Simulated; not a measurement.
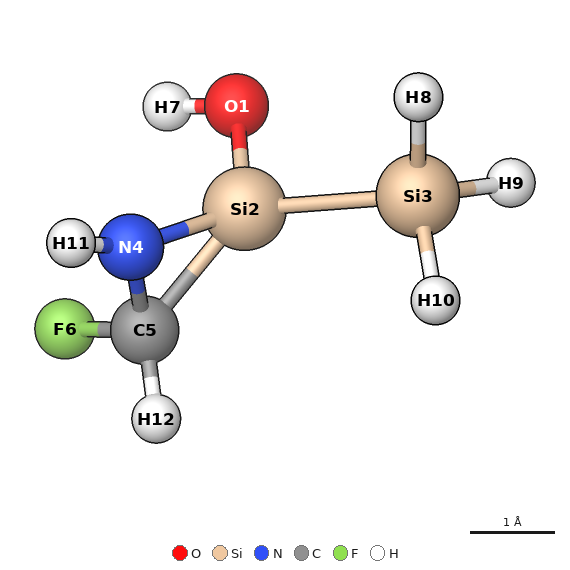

Orthographic view with a scale bar. The computed structure is the end point of a PBE-D4/def2-SVP optimisation. No frequency run is at hand to confirm it as a minimum.

Write Cartesian coordinates in Å in the frame of the picture: x to the right, y up, z towards the viewer, origin at the mean of the atomic positions.

```xyz
12
CH6FNOSi2
O   -0.16   1.49  -1.46
Si  -0.06   0.26  -0.32
Si   2.01   0.42   0.73
N   -1.43  -0.20   0.62
C   -1.26  -1.20  -0.38
F   -2.22  -1.18  -1.42
H   -0.99   1.48  -1.97
H    2.02   1.60   1.67
H    3.13   0.57  -0.27
H    2.23  -0.84   1.53
H   -2.14  -0.15   1.35
H   -1.12  -2.26  -0.08
```

Time and hardware: the run behind this (12 atoms in its input) took 47 s on 2 threads of AMD EPYC 7R13. The host was shared, and the program was a development build.
